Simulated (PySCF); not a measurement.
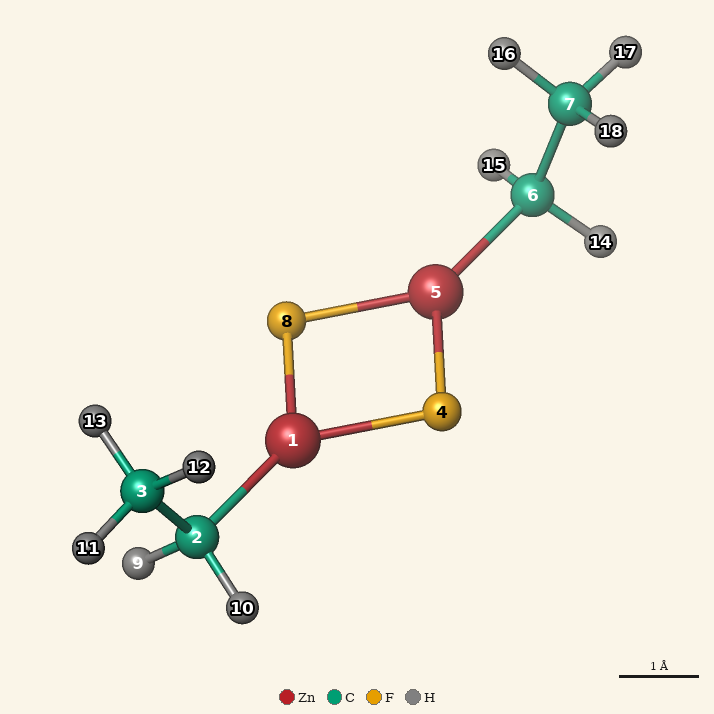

Orthographic view. Distant atoms are faded towards the background colour. The geometry was computed by an optimisation with PBE0-D3(BJ)/def2-SVP. No frequency run is at hand to confirm it as a minimum.

List the bonded neighbours of every atom.

Zn1: C2, F4, F8
C2: Zn1, C3, H9, H10
C3: C2, H11, H12, H13
F4: Zn1, Zn5
Zn5: F4, C6, F8
C6: Zn5, C7, H14, H15
C7: C6, H16, H17, H18
F8: Zn1, Zn5
(terminal hydrogens appear only as neighbours)

Time and hardware: the PBE0-D3(BJ)/def2-SVP geometry optimisation behind this (18 atoms in its input) took 2.2 min on 2 threads of Intel Xeon 6975P-C, with a peak memory of 1.1 GiB. The host was shared, so the time is rough.
